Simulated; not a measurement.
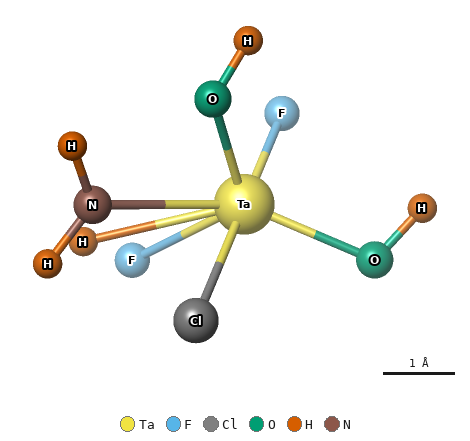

The input geometry (ball-and-stick view, seen at a tilt). Sticks mark near contacts. Bond lengths as drawn: Cl–Ta 2.47 Å, F–Ta 1.93 to 2.28 Å, H–N 1.06 Å, H–O 1.01 Å, H–Ta 2.37 Å, N–Ta 2.46 Å and O–Ta 2.02 Å.

## Geometry relaxation of TaNH5ClO2F2 (part 1 of 2)

- system: TaNH5ClO2F2
- method: RHF/def2-SVP

The input holds or restrains some coordinates. It belongs to a series of runs on one base structure; here: pulled along the bonds that form and break, towards end A.

## Output
```
The last accepted step is kept in [file] (removed where the run ends without a failure and the disk answers)
Engine: dft, aarch64-unknown-linux-gnu
Functional definition: HF
  exchange = exact_x
  correlation = 0
1515 factors; integrals over basis functions are off by at most 4.6e-4 eV
mean field evaluation 1: about -25059.6363 eV, gradient 7.5e1 eV
mean field evaluation 2: about -25059.8694 eV, gradient 7.6e1 eV
mean field evaluation 4: about -25071.7291 eV, gradient 8.3e0 eV
mean field evaluation 8: about -25071.9436 eV, gradient 1.0e0 eV
mean field -25071.94950726 eV, -921.3771500142 hartree, gradient 2.9e-5 eV, S^2 0.000000; 0 other end points of the search recorded, 0 dependent functions left out
the calculation of the forces begins
reference -25071.94950726 eV, -921.3771500142 hartree; 38, 38 occupied and 107, 107 virtual orbitals, 1515 factors
relax step   1: F+E_penalty+E_count = -25071.94950726 eV  Δ(F+E_penalty+E_count) = +0.000e0 eV  max|allowed force component| = 6.237e0 eV/Å  E_restraint = 25.69660281 eV  max|allowed force component, restraints' pulls added| = 2.646e1 eV/Å  Δτ_max = 0.0000 Å  (46 SCF iters, accepted)
  distance Ta 0 - N 8 = 2.4600 Å
  distance H 11 - F 1 = 1.3788 Å
  distance Ta 0 - F 1 = 2.2800 Å
  distance H 11 - N 8 = 1.5409 Å
these checks for a lower state are left out or cut short: starts, cluster_reference, orbital_swaps, neighbouring_geometries, increment
1515 factors; integrals over basis functions are off by at most 5.2e-4 eV
mean field evaluation 16: about -25071.9594 eV, gradient 1.4e2 eV
mean field -25073.74455705 eV, -921.4431168771 hartree, gradient 1.9e-5 eV, S^2 0.000000; 0 other end points of the search recorded, 0 dependent functions left out
[... from here on the field's lines of each further geometry are left out, up to the last ...]
relax step   2: F+E_penalty+E_count = -25073.74455705 eV  Δ(F+E_penalty+E_count) = -1.795e0 eV  max|allowed force component| = 5.034e0 eV/Å  E_restraint = 11.81128818 eV  max|allowed force component, restraints' pulls added| = 2.016e1 eV/Å  Δτ_max = 0.1949 Å  (46 SCF iters, accepted)
relax step   3: F+E_penalty+E_count = -25075.56139610 eV  Δ(F+E_penalty+E_count) = -1.817e0 eV  max|allowed force component| = 5.662e0 eV/Å  E_restraint = 4.29088783 eV  max|allowed force component, restraints' pulls added| = 9.597e0 eV/Å  Δτ_max = 0.1947 Å  (46 SCF iters, accepted)
relax step   4: F+E_penalty+E_count = -25077.40168403 eV  Δ(F+E_penalty+E_count) = -1.840e0 eV  max|allowed force component| = 5.543e0 eV/Å  E_restraint = 1.16791191 eV  max|allowed force component, restraints' pulls added| = 6.342e0 eV/Å  Δτ_max = 0.1948 Å  (44 SCF iters, accepted)
relax step   5: F+E_penalty+E_count = -25078.72867523 eV  Δ(F+E_penalty+E_count) = -1.327e0 eV  max|allowed force component| = 3.108e0 eV/Å  E_restraint = 0.22430519 eV  max|allowed force component, restraints' pulls added| = 3.529e0 eV/Å  Δτ_max = 0.1949 Å  (44 SCF iters, accepted)
relax step   6: F+E_penalty+E_count = -25079.47780648 eV  Δ(F+E_penalty+E_count) = -7.491e-1 eV  max|allowed force component| = 2.213e0 eV/Å  E_restraint = 0.03063694 eV  max|allowed force component, restraints' pulls added| = 2.213e0 eV/Å  Δτ_max = 0.1987 Å  (43 SCF iters, accepted)
relax step   7: F+E_penalty+E_count = -25079.73723318 eV  Δ(F+E_penalty+E_count) = -2.594e-1 eV  max|allowed force component| = 1.249e0 eV/Å  E_restraint = 0.02486160 eV  max|allowed force component, restraints' pulls added| = 7.703e-1 eV/Å  Δτ_max = 0.2000 Å  (39 SCF iters, accepted)
relax step   8: F+E_penalty+E_count = -25079.88808145 eV  Δ(F+E_penalty+E_count) = -1.508e-1 eV  max|allowed force component| = 9.366e-1 eV/Å  E_restraint = 0.02547374 eV  max|allowed force component, restraints' pulls added| = 3.111e-1 eV/Å  Δτ_max = 0.1995 Å  (39 SCF iters, accepted)
relax step   9: F+E_penalty+E_count = -25079.96029806 eV  Δ(F+E_penalty+E_count) = -7.222e-2 eV  max|allowed force component| = 9.701e-1 eV/Å  E_restraint = 0.02408851 eV  max|allowed force component, restraints' pulls added| = 3.178e-1 eV/Å  Δτ_max = 0.2000 Å  (39 SCF iters, accepted)
relax step  10: F+E_penalty+E_count = -25080.00419250 eV  Δ(F+E_penalty+E_count) = -4.389e-2 eV  max|allowed force component| = 1.027e0 eV/Å  E_restraint = 0.02294494 eV  max|allowed force component, restraints' pulls added| = 2.554e-1 eV/Å  Δτ_max = 0.2000 Å  (39 SCF iters, accepted)
relax step  11: F+E_penalty+E_count = -25080.01661658 eV  Δ(F+E_penalty+E_count) = -1.242e-2 eV  max|allowed force component| = 1.077e0 eV/Å  E_restraint = 0.02332765 eV  max|allowed force component, restraints' pulls added| = 7.002e-1 eV/Å  Δτ_max = 0.1950 Å  (38 SCF iters, accepted)
relax step  12: F+E_penalty+E_count = -25080.02813083 eV  Δ(F+E_penalty+E_count) = -1.151e-2 eV  max|allowed force component| = 1.178e0 eV/Å  E_restraint = 0.02000991 eV  max|allowed force component, restraints' pulls added| = 4.129e-1 eV/Å  Δτ_max = 0.0811 Å  (39 SCF iters, accepted)
relax step  13: F+E_penalty+E_count = -25080.07374216 eV  Δ(F+E_penalty+E_count) = -4.561e-2 eV  max|allowed force component| = 1.003e0 eV/Å  E_restraint = 0.02612742 eV  max|allowed force component, restraints' pulls added| = 2.990e-1 eV/Å  Δτ_max = 0.1997 Å  (38 SCF iters, accepted)
relax step  14: F+E_penalty+E_count = -25080.08898831 eV  Δ(F+E_penalty+E_count) = -1.525e-2 eV  max|allowed force component| = 1.100e0 eV/Å  E_restraint = 0.02510534 eV  max|allowed force component, restraints' pulls added| = 3.202e-1 eV/Å  Δτ_max = 0.1997 Å  (39 SCF iters, accepted)
relax step  15: F+E_penalty+E_count = -25080.08073930 eV  Δ(F+E_penalty+E_count) = +8.249e-3 eV  max|allowed force component| = 1.285e0 eV/Å  E_restraint = 0.02063076 eV  max|allowed force component, restraints' pulls added| = 5.250e-1 eV/Å  Δτ_max = 0.1182 Å  (38 SCF iters, rejected (line search))
relax step  16: F+E_penalty+E_count = -25080.10161305 eV  Δ(F+E_penalty+E_count) = -1.262e-2 eV  max|allowed force component| = 1.091e0 eV/Å  E_restraint = 0.02442178 eV  max|allowed force component, restraints' pulls added| = 1.617e-1 eV/Å  Δτ_max = 0.0591 Å  (39 SCF iters, accepted)
relax step  17: F+E_penalty+E_count = -25080.11142470 eV  Δ(F+E_penalty+E_count) = -9.812e-3 eV  max|allowed force component| = 1.106e0 eV/Å  E_restraint = 0.02352205 eV  max|allowed force component, restraints' pulls added| = 1.335e-1 eV/Å  Δτ_max = 0.1000 Å  (38 SCF iters, accepted)
relax step  18: F+E_penalty+E_count = -25080.08115710 eV  Δ(F+E_penalty+E_count) = +3.027e-2 eV  max|allowed force component| = 1.377e0 eV/Å  E_restraint = 0.01901533 eV  max|allowed force component, restraints' pulls added| = 1.377e0 eV/Å  Δτ_max = 0.1469 Å  (38 SCF iters, rejected (line search))
the calculation of the forces begins
reference -25080.11555805 eV, -921.6772468456 hartree; 38, 38 occupied and 107, 107 virtual orbitals, 1515 factors
relax step  19: F+E_penalty+E_count = -25080.11555805 eV  Δ(F+E_penalty+E_count) = -4.133e-3 eV  max|allowed force component| = 1.137e0 eV/Å  E_restraint = 0.02302657 eV  max|allowed force component, restraints' pulls added| = 1.462e-1 eV/Å  Δτ_max = 0.0501 Å  (39 SCF iters, accepted)
  distance Ta 0 - N 8 = 3.3558 Å
  distance H 11 - F 1 = 2.1268 Å
  distance Ta 0 - F 1 = 1.9113 Å
  distance H 11 - N 8 = 1.0265 Å
1515 factors; integrals over basis functions are off by at most 6.8e-4 eV
mean field evaluation 192: about -25080.1149 eV, gradient 3.2e-1 eV
```

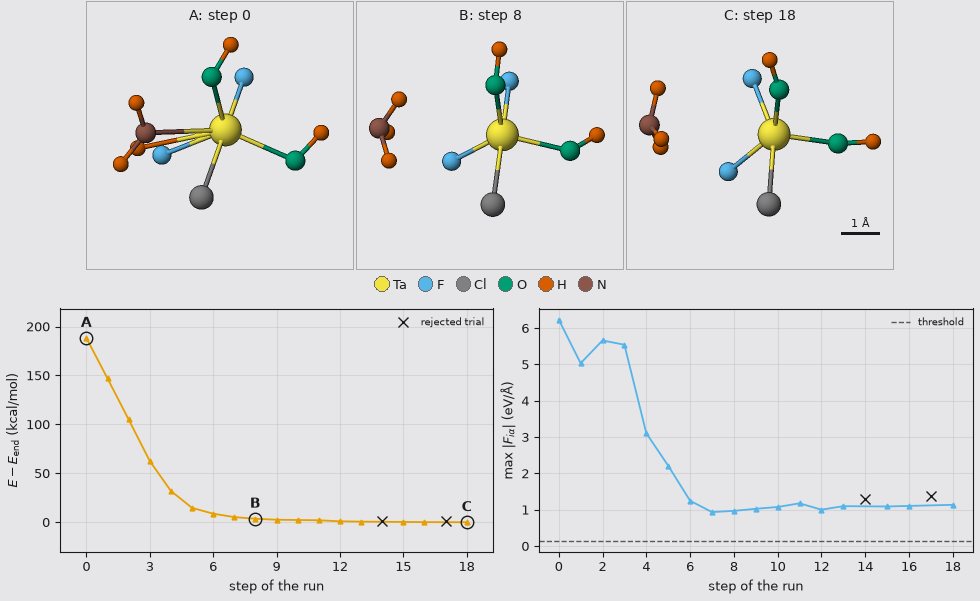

Frames of the restrained relaxation (ball-and-stick view, seen at a tilt) above the curves, on which the letters mark them (the first geometry is step 0 here and step 1 in the log).

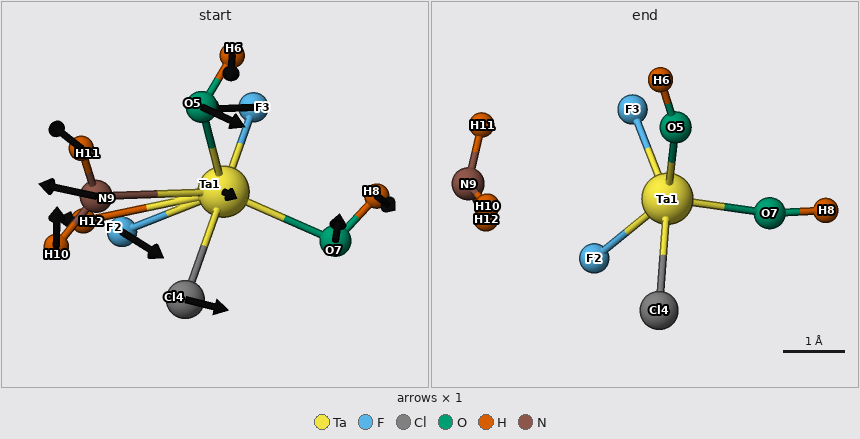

Before (left) and after (right) the restrained relaxation, at one scale (ball-and-stick view, seen at a tilt). The black arrows give the displacements, at true length. The atom that moves furthest after the best rigid fit is H11 (1.43 Å). By element the largest moves are H 1.43 Å, N 1.10 Å, F 0.92 Å, O 0.81 Å, Cl 0.74 Å, Ta 0.29 Å. Among the contacts that change: Ta1–N9 2.460 → 3.356 Å, Ta1–H12 2.367 → 3.013 Å, N9–H12 1.541 → 1.027 Å, Ta1–F2 2.280 → 1.911 Å. New bonds form: N9–H12 (1.54 → 1.03 Å). Bonds break: Ta1–N9 (2.46 → 3.36 Å). Among the angles that change: Ta1–O7–H8 109.5° → 165.7°, Ta1–O5–H6 109.5° → 152.2°, F2–Ta1–O5 120.0° → 145.0°. Over 18 geometry steps the energy falls by 188.3 kcal/mol. Largest force component: 6.2 eV/Å at the start, 1.1 eV/Å at the end. The line search rejected the trial steps at points 14, 17 (counted from 0) and went back. (Atoms are counted from 1 in the order of the input.)

```
mean field -25080.11555805 eV, -921.6772468456 hartree, gradient 1.7e-5 eV, S^2 0.000000; 1 other end points of the search recorded, 0 dependent functions left out
the calculation of the forces begins
reference -25080.11555805 eV, -921.6772468456 hartree; 38, 38 occupied and 107, 107 virtual orbitals, 1515 factors
Total energy: -25080.11555805 eV, -921.6772468456 hartree
Atom 0 at    -0.202424    -0.158030    -0.099845 Å, force     0.582429    -0.030008    -0.127633 eV/Å
Atom 1 at     1.657393    -0.492337    -0.386694 Å, force    -0.591745    -0.096959     0.167126 eV/Å
Atom 2 at     0.415240     0.698674     1.472532 Å, force     0.006903    -0.012818    -0.022182 eV/Å
Atom 3 at    -0.475041    -0.599717    -2.420158 Å, force     0.004054     0.009286    -0.014778 eV/Å
Atom 4 at    -1.553037     1.127086    -0.175229 Å, force    -0.036330     0.143744     0.083067 eV/Å
Atom 5 at    -1.900186     1.987076     0.007843 Å, force     0.042500    -0.146179    -0.064221 eV/Å
Atom 6 at    -0.927088    -1.676462     0.622436 Å, force    -0.054408    -0.043040     0.082043 eV/Å
Atom 7 at    -1.488068    -2.320092     1.027622 Å, force     0.071617     0.076749    -0.077370 eV/Å
Atom 8 at     1.696505     2.372589    -1.218450 Å, force     0.291145    -1.009007     0.232275 eV/Å
Atom 9 at     1.034639     2.317301    -1.971442 Å, force     0.073957     0.011659     0.078752 eV/Å
Atom 10 at     1.319170     2.794543    -0.389915 Å, force     0.041150    -0.040308    -0.074719 eV/Å
Atom 11 at     2.154097     1.473469    -1.028799 Å, force    -0.431273     1.136881    -0.262361 eV/Å
Dipole moment:    -0.920443    -0.071103     0.499639 e Å
```

## Trajectory as extended XYZ (Å, eV, eV/Å), 9 of the 19 frames kept, from step=1 to step=19
```
12
Properties=species:S:1:pos:R:3:forces:R:3 step=1 energy=-25071.94951
Ta    0.0000    0.0000    0.0000    0.4986   3.5831  -3.6998
F     2.2800    0.0000    0.0000   -3.4441   0.8144  -0.8710
F     0.0000    0.0000    1.9300    0.0637  -0.0620  -1.3657
Cl    0.0000    0.0000   -2.4700   -1.9375  -5.5650  -0.7922
O    -1.0100    1.7493    0.0000   -1.5495  -3.4111   4.6650
H    -1.4859    1.8638    0.8834    1.0097  -0.0551  -2.5010
O    -1.0100   -1.7493    0.0000   -0.4123   3.3911   2.4084
H    -1.6563   -1.7655    0.7760    1.7708  -0.4447  -2.1470
N     0.7757    1.8543   -1.4183    6.2368   0.0829   2.8148
H     1.5648    1.6992   -2.1088   -2.5899   1.3732   0.0587
H     0.3208    2.8085   -1.3388    2.1818  -1.6140   0.5221
H     1.9521    1.0638   -0.8136   -1.8280   1.9071   0.9077
12
Properties=species:S:1:pos:R:3:forces:R:3 step=3 energy=-25075.56140
Ta    0.0340   -0.1756    0.0958    2.0929   5.6620  -5.1395
F     2.0967   -0.1749    0.1213   -3.7238  -0.6718   0.1782
F    -0.0011   -0.0068    1.9392   -0.1351  -0.2960   0.7013
Cl   -0.0304   -0.0876   -2.4517   -0.9803  -2.7534   1.2258
O    -1.0007    1.6530    0.0551    0.6756  -3.7739   1.6761
H    -1.4788    1.8626    0.8634    0.3188  -0.0973  -0.6289
O    -1.0130   -1.7165    0.0349   -0.3022   0.4930   1.3754
H    -1.6447   -1.7776    0.7581    0.0977  -0.6359  -0.5021
N     1.0383    2.0252   -1.4764    2.8712  -1.7126   4.2900
H     1.5761    1.7386   -2.2066   -0.1906   1.1924  -4.5797
H     0.3736    2.8042   -1.3334    2.0189  -1.2301   0.1379
H     1.7813    1.3794   -0.9598   -2.7430   3.8236   1.2655
```

Timing: the run behind this (12 atoms in its input) took 49 s of wall time on 4 threads of Arm Neoverse V1, with a peak memory of 0.43 GiB. The command was `dft run input.yaml --threads 4 --pin off --max-ram 5120MiB --backend cpu --events-out ev --progress --plain --runs-dir out`. The host was shared, so the time is rough. The program was a development build.
